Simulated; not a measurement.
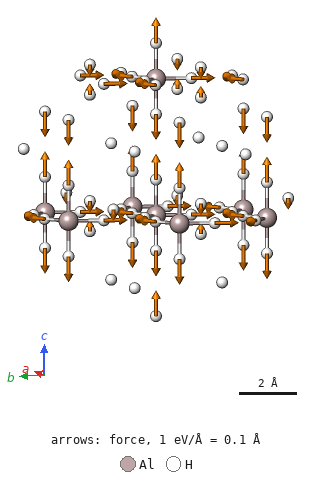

Starting geometry of a crystal of AlH8 (a generated structure, set up in P-6m2) (coarse preliminary run) with the computed forces as orange arrows. A ball-and-stick model of the atoms within 5.0 Å of the atom that moves most (axes of the cell of the calculation), seen from a free direction.

Level of theory: DFT PBE, scalar-relativistic, plane waves, PAW. (plane-wave cutoff 420 eV; k-point mesh 6 × 6 × 4; occupations gaussian; smearing width 0.1 eV; no spin polarisation; cell and atoms relaxed; force threshold 0.04 eV/Å; at most 70 steps)

Is this structure relaxed? If not, where do the atoms go?

Answer. It isn't relaxed: the largest force vector, on H atoms, is 9.17 eV/Å. The final displacements follow the starting forces only in part (cosine between the two patterns 0.44). The largest moves relative to the cell, 0.93 Å, are those of H atoms. Al stays in place. The drawn cell changes as follows: a = b 4.128 → 5.919 Å (+43.4 %), c 4.830 → 5.426 Å (+12.3 %); the volume changes by +131.0 %. Among the contacts that change: H–H 2.314 → 0.749 Å, Al–H 1.258 → 2.338 Å, Al–H 1.275 → 1.599 Å, H–H 1.069 → 0.748 Å. New near contacts form: H–H (1.07 → 0.75 Å), H–H (2.31 → 0.75 Å). Near contacts open: Al–H (1.26 → 2.34 Å). The space group stays P-6m2 (No. 187). After 20 accepted moves (27 points after the start) the energy has fallen by 1224 meV per atom. Largest force component: 9.2 eV/Å at the start, 0.003 eV/Å at the end. Pressure: 41.63 GPa at the start and 0.15 GPa at the end. The line search rejected the trial steps at points 6, 17, 20, 22 of the run, counted from 0. The SCF was repeated 3 times at an unchanged geometry on a basis and grid sized afresh for the cell, which shifted the energy by 28.5 meV per atom at most. The run took 98 s on 1 thread of Intel(R) Xeon(R) Platinum 8259CL CPU @ 2.50GHz (Skylake/Cascade Lake) (shared host), peak memory 0.45 GiB.
